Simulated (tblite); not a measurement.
Geometry relaxation, with input and output: C₄H₈GeO₃S (part 1 of 3)

The run: geometry relaxation of C₄H₈GeO₃S. Method and program: GFN2-xTB geometry optimisation, gas phase (tblite 0.8.0).

It belongs to a series of runs on one base structure; here: O inserted into a C-C bond.

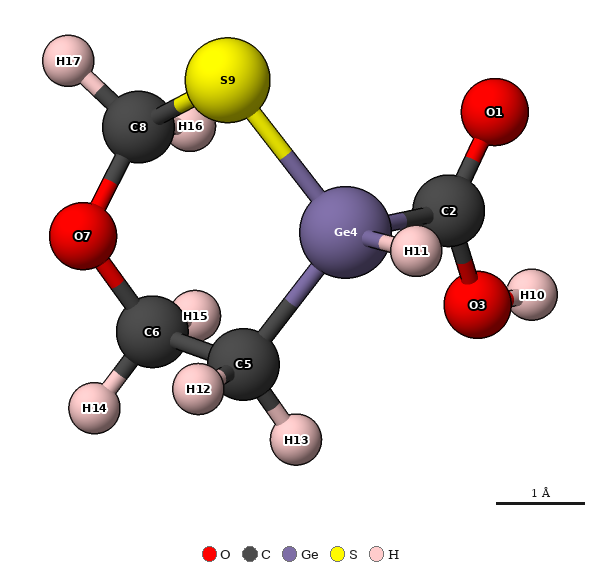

**Figure 1.** The structure as given in the input (ball-and-stick view, seen at a tilt; atoms are numbered from 1 in the order of the input). Sticks mark near contacts.

Key numbers

| quantity | value |
| --- | --- |
| outcome | converged |
| total energy | −817.1790 eV |
| hardware | 1 CPU thread, shared host |
| wall time | 2.3 s |
| peak memory | 0.18 GiB |

Input
```
{"job": {"kind": "relax", "xc": "GFN2-xTB", "basis": "xTB"}, "charge": 0, "multiplicity": 1}
O      2.617400     1.429100     0.777000
C      2.070400     0.428100     0.236000
O      2.546300    -0.054600    -0.973100
Ge     0.650700    -0.482700     1.139000
C     -0.431600    -1.458000    -0.134800
C     -1.273300    -0.470100    -0.955800
O     -2.134900     0.280400    -0.120000
C     -1.473600     1.408500     0.445100
S     -0.721500     0.988000     2.052200
H      3.291200     0.413000    -1.456500
H      1.217200    -1.452100     2.221000
H     -1.102700    -2.159600     0.403600
H      0.227100    -2.037000    -0.806400
H     -1.893300    -1.058000    -1.656700
H     -0.620900     0.177100    -1.592300
H     -0.730400     1.873700    -0.221500
H     -2.245200     2.186200     0.633300
```

The first line tells a small driver script what to run in tblite; the rest is the geometry in Å.

Run as:
```bash
OMP_NUM_THREADS=1 python <driver script> task.json out
```

The program's output
```
step      E/eV     max force
  0    -816.49753    5.572
  1    -816.74545    5.493
  2    -816.92637    1.004
  3    -816.95995    0.628
  4    -817.02688    0.651
  5    -817.05104    0.484
  6    -817.07358    0.270
  7    -817.08033    0.199
  8    -817.08546    0.177
  9    -817.08846    0.127
 10    -817.09074    0.103
 11    -817.09222    0.092
 12    -817.09371    0.091
 13    -817.09512    0.090
 14    -817.09628    0.075
 15    -817.09708    0.057
 16    -817.09771    0.057
 17    -817.09827    0.048
 18    -817.09877    0.051
 19    -817.09919    0.046
 20    -817.09951    0.049
 21    -817.09978    0.047
 22    -817.10008    0.059
 23    -817.10050    0.069
 24    -817.10102    0.059
 25    -817.10153    0.056
 26    -817.10192    0.057
 27    -817.10220    0.045
 28    -817.10243    0.041
 29    -817.10266    0.038
 30    -817.10287    0.033
 31    -817.10311    0.042
 32    -817.10342    0.041
 33    -817.10377    0.051
 34    -817.10413    0.058
 35    -817.10446    0.060
 36    -817.10477    0.065
 37    -817.10507    0.046
 38    -817.10535    0.035
 39    -817.10559    0.037
 40    -817.10583    0.061
 41    -817.10612    0.066
 42    -817.10644    0.047
 43    -817.10675    0.039
 44    -817.10702    0.038
 45    -817.10727    0.048
 46    -817.10752    0.046
 47    -817.10776    0.035
 48    -817.10801    0.043
 49    -817.10830    0.045
 50    -817.10863    0.049
 51    -817.10895    0.056
 52    -817.10918    0.043
 53    -817.10938    0.060
 54    -817.10957    0.048
 55    -817.10979    0.032
 56    -817.10990    0.031
 57    -817.11003    0.038
 58    -817.11014    0.035
 59    -817.11025    0.025
 60    -817.11037    0.029
 61    -817.11051    0.038
 62    -817.11069    0.045
 63    -817.11095    0.049
 64    -817.11126    0.048
 65    -817.11158    0.044
 66    -817.11188    0.044
 67    -817.11220    0.046
 68    -817.11259    0.107
 69    -817.11298    0.079
 70    -817.11367    0.134
 71    -817.11471    0.251
 72    -817.11587    0.161
 73    -817.11746    0.212
 74    -817.11997    0.103
 75    -817.11953    0.635
 76    -817.12396    0.111
 77    -817.12616    0.106
 78    -817.11995    1.154
 79    -817.12981    0.103
 80    -817.13117    0.068
 81    -817.11867    1.391
 82    -817.13277    0.091
 83    -817.13377    0.118
 84    -817.13160    0.911
 85    -817.13629    0.149
 86    -817.13743    0.182
 87    -817.13847    0.742
 88    -817.14151    0.205
 89    -817.14319    0.152
 90    -817.14827    0.455
 91    -817.15065    0.087
 92    -817.15251    0.100
 93    -817.15429    0.229
 94    -817.15596    0.094
 95    -817.15722    0.132
 96    -817.15851    0.187
 97    -817.15951    0.104
 98    -817.16071    0.260
 99    -817.16139    0.109
100    -817.16237    0.069
101    -817.16352    0.150
102    -817.16396    0.048
103    -817.16457    0.063
104    -817.16555    0.067
105    -817.16657    0.102
106    -817.16764    0.143
107    -817.16825    0.270
108    -817.16951    0.088
109    -817.17031    0.064
110    -817.17121    0.060
111    -817.17176    0.109
112    -817.17227    0.091
113    -817.17273    0.061
114    -817.17325    0.043
115    -817.17359    0.094
116    -817.17408    0.067
117    -817.17429    0.036
118    -817.17445    0.026
119    -817.17456    0.043
120    -817.17481    0.062
121    -817.17502    0.065
122    -817.17522    0.037
123    -817.17536    0.045
124    -817.17547    0.026
125    -817.17558    0.027
126    -817.17569    0.024
127    -817.17577    0.049
128    -817.17590    0.023
129    -817.17605    0.036
130    -817.17620    0.038
131    -817.17636    0.061
132    -817.17662    0.081
133    -817.17687    0.081
134    -817.17709    0.066
135    -817.17725    0.030
136    -817.17734    0.078
137    -817.17745    0.042
138    -817.17756    0.025
139    -817.17771    0.023
140    -817.17780    0.039
141    -817.17789    0.059
142    -817.17795    0.063
143    -817.17803    0.056
144    -817.17811    0.037
145    -817.17821    0.024
146    -817.17831    0.025
147    -817.17842    0.020
148    -817.17852    0.021
149    -817.17861    0.025
150    -817.17869    0.036
151    -817.17878    0.031
152    -817.17883    0.018
153    -817.17886    0.013
154    -817.17889    0.012
155    -817.17892    0.016
156    -817.17896    0.020
157    -817.17898    0.016
158    -817.17900    0.010
```

Trajectory as extended XYZ (Å, eV, eV/Å), 28 of the 159 frames kept, from step=0 to step=158
```
17
Properties=species:S:1:pos:R:3:forces:R:3 step=0 energy=-816.49753
O     2.6174    1.4291    0.7770   -1.7210  -3.0710  -1.8650
C     2.0704    0.4281    0.2360    4.2020   3.6300  -0.4560
O     2.5463   -0.0546   -0.9731   -0.5680   0.4120   0.8580
Ge    0.6507   -0.4827    1.1390   -0.3610  -0.8480   1.4120
C    -0.4316   -1.4580   -0.1348   -0.2900  -0.7770  -0.5800
C    -1.2733   -0.4701   -0.9558   -0.0620  -0.6250  -0.3520
O    -2.1349    0.2804   -0.1200    1.0220   1.1320  -0.4430
C    -1.4736    1.4085    0.4451   -1.1990  -0.1080  -0.3430
S    -0.7215    0.9880    2.0522    0.2090   0.1890   0.2560
H     3.2912    0.4130   -1.4565   -0.8800  -0.1580   1.1720
H     1.2172   -1.4521    2.2210   -0.0820   0.4410  -0.3170
H    -1.1027   -2.1596    0.4036    0.3260   0.3720  -0.4220
H     0.2271   -2.0370   -0.8064   -0.4060   0.1340   0.1820
H    -1.8933   -1.0580   -1.6567   -0.1320   0.3250   0.2690
H    -0.6209    0.1771   -1.5923   -0.3000  -0.1400   0.4740
H    -0.7304    1.8737   -0.2215   -0.0550  -0.3620   0.0350
H    -2.2452    2.1862    0.6333    0.2990  -0.5480   0.1200
17
Properties=species:S:1:pos:R:3:forces:R:3 step=6 energy=-817.07358
O     2.6902    1.4608    0.6814    0.1570  -0.0270  -0.0710
C     2.1755    0.4725    0.2421   -0.0670   0.1240  -0.0620
O     2.4899   -0.0584   -0.9430    0.0070   0.0200   0.2510
Ge    0.6706   -0.5007    1.1769   -0.0350   0.0320  -0.0200
C    -0.4408   -1.4843   -0.1562   -0.0570   0.0100  -0.0270
C    -1.2711   -0.4965   -0.9714   -0.0880   0.1230  -0.0340
O    -2.1146    0.3385   -0.2020   -0.0780  -0.0690   0.2430
C    -1.4967    1.3969    0.4254    0.0110  -0.0120   0.0200
S    -0.6964    1.0068    2.0670   -0.0190  -0.1250  -0.1760
H     3.2336    0.4273   -1.3474   -0.0710  -0.0200  -0.0400
H     1.2195   -1.4307    2.2358    0.0230   0.0040   0.1010
H    -1.1102   -2.1678    0.3625    0.0130  -0.0300   0.0290
H     0.1970   -2.0602   -0.8264   -0.0710   0.0180  -0.0170
H    -1.9524   -1.0266   -1.6431    0.0420  -0.0180  -0.0350
H    -0.6154    0.1563   -1.5609    0.1620  -0.0730  -0.2030
H    -0.7244    1.8402   -0.2146    0.0350   0.1130   0.0270
H    -2.2612    2.1378    0.6642    0.0360  -0.0700   0.0120
17
Properties=species:S:1:pos:R:3:forces:R:3 step=12 energy=-817.09371
O     2.7306    1.4758    0.6682   -0.0130   0.0040   0.0040
C     2.1789    0.4994    0.2511    0.0210  -0.0730   0.0380
O     2.4824   -0.0684   -0.9166   -0.0340   0.0520   0.0540
Ge    0.6752   -0.5043    1.1730    0.0100   0.0800  -0.0190
C    -0.4491   -1.4829   -0.1637    0.0730  -0.0340   0.0230
C    -1.2738   -0.4915   -0.9786   -0.0090  -0.0130  -0.0140
O    -2.1098    0.3316   -0.1916   -0.0460   0.0420  -0.0470
C    -1.4929    1.3954    0.4268   -0.0070  -0.0080   0.0470
S    -0.7012    0.9883    2.0572   -0.0050  -0.0310   0.0340
H     3.2107    0.4189   -1.3446    0.0080  -0.0530  -0.0740
H     1.2213   -1.4182    2.2544    0.0010   0.0220   0.0220
H    -1.1105   -2.1690    0.3632   -0.0160   0.0240   0.0180
H     0.1777   -2.0601   -0.8385    0.0190  -0.0420  -0.0500
H    -1.9541   -1.0223   -1.6506   -0.0110  -0.0190  -0.0090
H    -0.6040    0.1361   -1.5858    0.0080   0.0280  -0.0320
H    -0.7270    1.8564   -0.2090    0.0080   0.0370  -0.0050
H    -2.2614    2.1267    0.6753   -0.0090  -0.0150   0.0100
17
Properties=species:S:1:pos:R:3:forces:R:3 step=18 energy=-817.09877
O     2.7429    1.4816    0.6742    0.0300  -0.0190  -0.0050
C     2.1914    0.5029    0.2639   -0.0210   0.0080  -0.0200
O     2.4728   -0.0690   -0.9061   -0.0040  -0.0200  -0.0170
Ge    0.6810   -0.4962    1.1723    0.0030  -0.0370  -0.0310
C    -0.4405   -1.4826   -0.1703    0.0100   0.0310   0.0180
C    -1.2710   -0.4903   -0.9859    0.0310  -0.0210  -0.0090
O    -2.1095    0.3386   -0.2042    0.0290  -0.0180  -0.0370
C    -1.4941    1.3941    0.4314   -0.0180   0.0020   0.0030
S    -0.7115    0.9720    2.0619   -0.0240   0.0030   0.0090
H     3.1980    0.3947   -1.3654   -0.0050   0.0000   0.0060
H     1.2202   -1.4003    2.2656   -0.0010   0.0010   0.0120
H    -1.1066   -2.1567    0.3686    0.0200   0.0230  -0.0110
H     0.1736   -2.0714   -0.8511   -0.0120   0.0300   0.0400
H    -1.9534   -1.0279   -1.6518    0.0070   0.0060   0.0060
H    -0.6032    0.1336   -1.6019   -0.0190   0.0100   0.0100
H    -0.7308    1.8710   -0.1975    0.0100  -0.0050   0.0170
H    -2.2663    2.1180    0.6865   -0.0350   0.0090   0.0110
17
Properties=species:S:1:pos:R:3:forces:R:3 step=23 energy=-817.10050
O     2.7572    1.4732    0.6722    0.0100  -0.0120  -0.0160
C     2.1917    0.5031    0.2610    0.0340  -0.0070   0.0000
O     2.4658   -0.0734   -0.9085   -0.0160  -0.0070  -0.0360
Ge    0.6839   -0.4949    1.1710   -0.0030   0.0320   0.0610
C    -0.4339   -1.4743   -0.1686   -0.0280  -0.0060  -0.0220
C    -1.2642   -0.4889   -0.9910   -0.0170   0.0340   0.0080
O    -2.1077    0.3409   -0.2165   -0.0190   0.0090   0.0280
C    -1.5009    1.3935    0.4332    0.0060  -0.0090  -0.0040
S    -0.7226    0.9620    2.0637   -0.0140  -0.0120   0.0090
H     3.1919    0.3839   -1.3725   -0.0030  -0.0010   0.0130
H     1.2190   -1.3932    2.2728   -0.0020   0.0050  -0.0170
H    -1.1012   -2.1451    0.3704   -0.0210  -0.0040   0.0190
H     0.1752   -2.0695   -0.8450    0.0390   0.0020  -0.0100
H    -1.9488   -1.0313   -1.6507    0.0330   0.0000  -0.0150
H    -0.6030    0.1388   -1.6091    0.0170  -0.0130  -0.0070
H    -0.7302    1.8754   -0.1838   -0.0300   0.0080   0.0080
H    -2.2791    2.1119    0.6916    0.0110  -0.0190  -0.0190
17
Properties=species:S:1:pos:R:3:forces:R:3 step=29 energy=-817.10266
O     2.7864    1.4560    0.6605    0.0170  -0.0160   0.0060
C     2.1995    0.4960    0.2557   -0.0210   0.0050  -0.0020
O     2.4490   -0.0791   -0.9208   -0.0020   0.0080   0.0270
Ge    0.6838   -0.4840    1.1800   -0.0040   0.0200  -0.0110
C    -0.4295   -1.4637   -0.1663    0.0230  -0.0090   0.0260
C    -1.2571   -0.4825   -0.9958    0.0090  -0.0180  -0.0020
O    -2.1096    0.3423   -0.2265   -0.0010  -0.0050   0.0000
C    -1.5111    1.3892    0.4382   -0.0170   0.0080   0.0020
S    -0.7468    0.9488    2.0732    0.0120   0.0060  -0.0060
H     3.1837    0.3690   -1.3799   -0.0080  -0.0120  -0.0250
H     1.2189   -1.3847    2.2785    0.0040  -0.0020  -0.0040
H    -1.1004   -2.1298    0.3752   -0.0020  -0.0150  -0.0150
H     0.1883   -2.0597   -0.8352   -0.0050   0.0020   0.0010
H    -1.9311   -1.0333   -1.6583   -0.0110   0.0050  -0.0200
H    -0.5960    0.1425   -1.6162    0.0220   0.0190   0.0240
H    -0.7395    1.8845   -0.1653   -0.0010  -0.0080  -0.0130
H    -2.2955    2.1003    0.6934   -0.0150   0.0120   0.0100
17
Properties=species:S:1:pos:R:3:forces:R:3 step=35 energy=-817.10446
O     2.8239    1.4335    0.6589   -0.0040   0.0020   0.0010
C     2.2038    0.4957    0.2525    0.0110  -0.0190   0.0150
O     2.4284   -0.0835   -0.9268   -0.0280   0.0090  -0.0080
Ge    0.6806   -0.4673    1.1866   -0.0010  -0.0430  -0.0420
C    -0.4238   -1.4588   -0.1600   -0.0080  -0.0020  -0.0120
C    -1.2466   -0.4795   -0.9974    0.0050   0.0160   0.0200
O    -2.1129    0.3378   -0.2323   -0.0020  -0.0020   0.0010
C    -1.5284    1.3873    0.4403    0.0100  -0.0070   0.0080
S    -0.7648    0.9492    2.0784    0.0080   0.0180  -0.0060
H     3.1664    0.3447   -1.3999   -0.0090  -0.0070   0.0120
H     1.2220   -1.3752    2.2761    0.0030   0.0110   0.0140
H    -1.0992   -2.1290    0.3710    0.0170  -0.0030   0.0090
H     0.2017   -2.0516   -0.8248   -0.0030   0.0010   0.0010
H    -1.9113   -1.0261   -1.6751    0.0370   0.0250   0.0170
H    -0.5745    0.1534   -1.5989   -0.0190   0.0090   0.0040
H    -0.7555    1.8874   -0.1576   -0.0100   0.0140  -0.0100
H    -2.3168    2.0938    0.6992   -0.0070  -0.0220  -0.0250
17
Properties=species:S:1:pos:R:3:forces:R:3 step=41 energy=-817.10612
O     2.8546    1.4088    0.6587   -0.0060  -0.0220   0.0180
C     2.2081    0.4882    0.2546   -0.0030   0.0150  -0.0180
O     2.3989   -0.0833   -0.9347    0.0060  -0.0240  -0.0270
Ge    0.6791   -0.4641    1.1861    0.0260   0.0120   0.0600
C    -0.4181   -1.4572   -0.1567   -0.0090   0.0000  -0.0300
C    -1.2344   -0.4726   -0.9936    0.0000   0.0070  -0.0130
O    -2.1143    0.3316   -0.2325    0.0090  -0.0110   0.0090
C    -1.5417    1.3862    0.4420   -0.0010   0.0030  -0.0230
S    -0.7698    0.9543    2.0761    0.0120   0.0110   0.0000
H     3.1462    0.3216   -1.4134   -0.0150   0.0170   0.0110
H     1.2256   -1.3617    2.2813   -0.0070   0.0050   0.0210
H    -1.0925   -2.1308    0.3705   -0.0060   0.0070   0.0000
H     0.2114   -2.0461   -0.8197    0.0070  -0.0190  -0.0250
H    -1.8838   -1.0127   -1.6887   -0.0030  -0.0110  -0.0030
H    -0.5595    0.1725   -1.5788    0.0030  -0.0040   0.0050
H    -0.7755    1.8964   -0.1567   -0.0160   0.0110  -0.0040
H    -2.3416    2.0811    0.6954    0.0020   0.0020   0.0200
17
Properties=species:S:1:pos:R:3:forces:R:3 step=47 energy=-817.10776
O     2.8780    1.3762    0.6629   -0.0010  -0.0150  -0.0180
C     2.2071    0.4760    0.2520    0.0170  -0.0210   0.0230
O     2.3735   -0.0855   -0.9465    0.0110   0.0240   0.0130
Ge    0.6813   -0.4637    1.1959   -0.0270  -0.0060  -0.0090
C    -0.4089   -1.4578   -0.1598    0.0050   0.0010   0.0260
C    -1.2219   -0.4676   -0.9929    0.0080  -0.0040  -0.0010
O    -2.1122    0.3211   -0.2278    0.0080   0.0100  -0.0010
C    -1.5532    1.3867    0.4396   -0.0020   0.0080   0.0130
S    -0.7642    0.9707    2.0713    0.0240  -0.0100  -0.0190
H     3.1239    0.3137   -1.4237    0.0020   0.0160  -0.0240
H     1.2265   -1.3486    2.3045   -0.0210   0.0160  -0.0020
H    -1.0872   -2.1285    0.3660   -0.0090  -0.0120  -0.0150
H     0.2188   -2.0478   -0.8255   -0.0010   0.0140   0.0230
H    -1.8601   -1.0033   -1.7020   -0.0050  -0.0050   0.0010
H    -0.5450    0.1899   -1.5602    0.0100  -0.0050  -0.0220
H    -0.8017    1.9120   -0.1645   -0.0070  -0.0080  -0.0030
H    -2.3617    2.0685    0.7008   -0.0110  -0.0020   0.0140
17
Properties=species:S:1:pos:R:3:forces:R:3 step=53 energy=-817.10938
O     2.9169    1.3273    0.6653    0.0360   0.0280   0.0390
C     2.2172    0.4507    0.2532   -0.0130  -0.0200  -0.0200
O     2.3453   -0.0842   -0.9623   -0.0060  -0.0070  -0.0110
Ge    0.6803   -0.4633    1.2047    0.0150   0.0050  -0.0400
C    -0.4007   -1.4564   -0.1565    0.0040  -0.0070   0.0060
C    -1.2022   -0.4599   -0.9933   -0.0140  -0.0170   0.0040
O    -2.1077    0.3130   -0.2285   -0.0140  -0.0010  -0.0080
C    -1.5711    1.3884    0.4408    0.0100  -0.0090   0.0010
S    -0.7527    0.9884    2.0625   -0.0100   0.0150   0.0060
H     3.0909    0.3126   -1.4493    0.0000   0.0140  -0.0060
H     1.2126   -1.3223    2.3352   -0.0100  -0.0190   0.0150
H    -1.0879   -2.1305    0.3526   -0.0010  -0.0010   0.0040
H     0.2352   -2.0420   -0.8175    0.0080   0.0020   0.0070
H    -1.8279   -0.9927   -1.7153   -0.0160  -0.0020  -0.0060
H    -0.5212    0.2045   -1.5487   -0.0070  -0.0030   0.0170
H    -0.8400    1.9311   -0.1711    0.0100   0.0360   0.0070
H    -2.3940    2.0472    0.7181    0.0080  -0.0140  -0.0170
17
Properties=species:S:1:pos:R:3:forces:R:3 step=59 energy=-817.11025
O     2.9314    1.3092    0.6745    0.0020  -0.0250   0.0010
C     2.2246    0.4417    0.2533    0.0130   0.0160   0.0080
O     2.3411   -0.0780   -0.9698   -0.0060   0.0160  -0.0060
Ge    0.6814   -0.4653    1.2034    0.0220   0.0010   0.0100
C    -0.4002   -1.4597   -0.1548   -0.0130   0.0030  -0.0150
C    -1.2009   -0.4627   -0.9923    0.0030   0.0090  -0.0020
O    -2.1061    0.3115   -0.2285    0.0040  -0.0070   0.0040
C    -1.5720    1.3898    0.4388   -0.0110   0.0050  -0.0160
S    -0.7422    0.9992    2.0556   -0.0100   0.0060   0.0110
H     3.0809    0.3254   -1.4607   -0.0010   0.0050   0.0070
H     1.1983   -1.3188    2.3478   -0.0060  -0.0070  -0.0130
H    -1.0890   -2.1355    0.3496    0.0110  -0.0060   0.0160
H     0.2421   -2.0414   -0.8129   -0.0100  -0.0090  -0.0070
H    -1.8261   -0.9918   -1.7186    0.0050   0.0010   0.0160
H    -0.5177    0.2042   -1.5414    0.0000  -0.0090  -0.0100
H    -0.8509    1.9464   -0.1737   -0.0010  -0.0100  -0.0060
H    -2.4016    2.0377    0.7197   -0.0030   0.0130   0.0020
17
Properties=species:S:1:pos:R:3:forces:R:3 step=64 energy=-817.11126
O     2.9788    1.2643    0.6872    0.0260   0.0160   0.0370
C     2.2389    0.4316    0.2551   -0.0080  -0.0360  -0.0080
O     2.3192   -0.0556   -0.9845   -0.0210   0.0060   0.0020
Ge    0.6848   -0.4620    1.2067   -0.0260   0.0170  -0.0200
C    -0.3960   -1.4618   -0.1526    0.0300   0.0120   0.0330
C    -1.1937   -0.4627   -0.9900   -0.0020  -0.0110   0.0040
O    -2.1048    0.3074   -0.2292   -0.0110   0.0040   0.0010
C    -1.5849    1.3945    0.4337    0.0160  -0.0140   0.0280
S    -0.7408    1.0144    2.0491    0.0110  -0.0180  -0.0290
H     3.0626    0.3389   -1.4770   -0.0050   0.0090   0.0110
H     1.1786   -1.3195    2.3586    0.0130   0.0110  -0.0100
H    -1.0787   -2.1403    0.3575   -0.0070   0.0240  -0.0170
H     0.2470   -2.0442   -0.8103   -0.0160   0.0090   0.0020
H    -1.8146   -0.9883   -1.7210   -0.0120  -0.0230  -0.0050
H    -0.5069    0.2039   -1.5337    0.0020   0.0090  -0.0080
H    -0.8724    1.9620   -0.1784   -0.0100  -0.0160  -0.0180
H    -2.4239    2.0294    0.7190    0.0210   0.0010  -0.0020
```

Hardware used: one thread of Arm Neoverse N1. The machine was shared with other jobs.
